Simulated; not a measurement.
# Layer-resolved density of states of Ca/Ru(0001)

The density of states of Ca/Ru(0001), projected onto the atoms of each layer (PBE, 6 × 6 k-points in the plane). Symbols along the top name the layers, the dashed line is the Fermi level. The brightest or darkest 1 % of values share one colour.

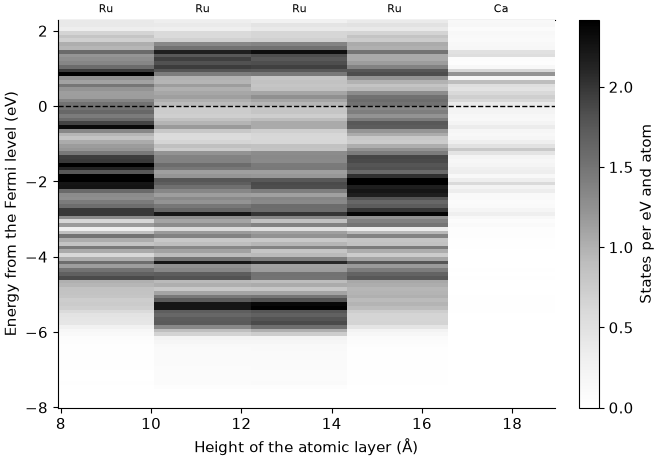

The filled Ca states in this window gather around −1.4 eV: 56 % of them lie within 0.75 eV of it. Within 1 eV of the Fermi level the Ru layer at 9.0 Å has the most states, 1.47 per eV and atom, and the Ca layer at 17.8 Å (one atom a cell, where full layers have four) the fewest, 0.43. There is one Ca atom to 25.3 Å² of surface. Ca sits on the upper face alone, in fcc hollows; whether it would rather sit elsewhere isn't told here. The lower face is bare. Only some of the empty bands were computed, so the map stops below the last of them and may lack states near its top.

Measured cost: 84 s on 4 threads of Intel Xeon Platinum 8488C (Sapphire Rapids), shared host (relaxation of atoms and DOS, PBE, CaRu16, 17 atoms, k-mesh 6×6×1, cutoff 420 eV).
